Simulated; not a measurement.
```
CELL_PARAMETERS angstrom
4.96240 0.00000 0.00000
0.00000 4.96240 0.00000
0.00000 0.00000 4.70150
ATOMIC_POSITIONS crystal
Ti 0.00000 0.00000 0.00000
Ti 0.50000 0.50000 0.50000
Re 0.33607 0.33607 0.00000
Re 0.16393 0.83607 0.50000
Re 0.66393 0.66393 0.00000
Re 0.83607 0.16393 0.50000
```

Space group P4₂/mnm; started from the rutile_136 prototype, which need not be the ambient phase; computed without spin polarisation.

The calculation used DFT PBE, scalar-relativistic, plane waves, PAW.

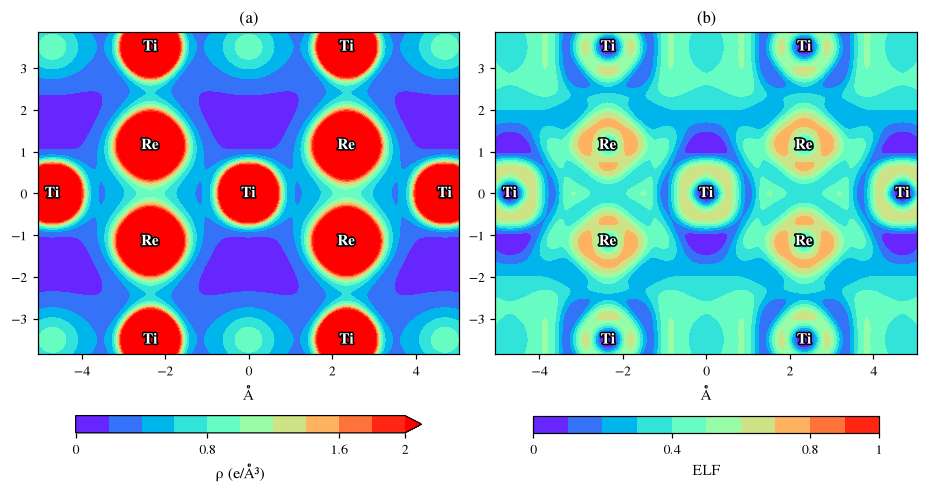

TiRe₂. (a) valence charge density (pseudo); (b) ELF on the (110) plane of the conventional cell.

In a PAW calculation such maps are meaningful between the atoms, not at the nuclei.

What does the map show?

Answer. The plane passes through Ti and Re nuclei.
Re–Re (2.30 Å): the density is about 0.93 e/Å³ at the midpoint; the ELF is about 0.35 at the midpoint.
Ti–Re (2.36 Å): the density is about 0.63 e/Å³ at the midpoint; the ELF is about 0.35 at the midpoint.
Ti–Re (2.62 Å): ρ is about 0.43 e/Å³ halfway; the ELF is about 0.40 at the midpoint.
Between the atoms the lowest density in this plane is 0.09 e/Å³.
The features right at Ti and Re lie inside the PAW spheres, where the map follows smoothed inner orbitals and isn't to be read closely.

Run time: the PBE cell relaxation behind this (6 atoms in its input) took 2.3 min on one thread of Arm Neoverse V2, with a peak memory of 0.6 GiB. Command: `dft run input.yaml --threads 1 --pin off --max-ram 2560MiB --backend cpu --events-out ev --progress --plain --runs-dir out`. The host was shared, and the program was a development build.
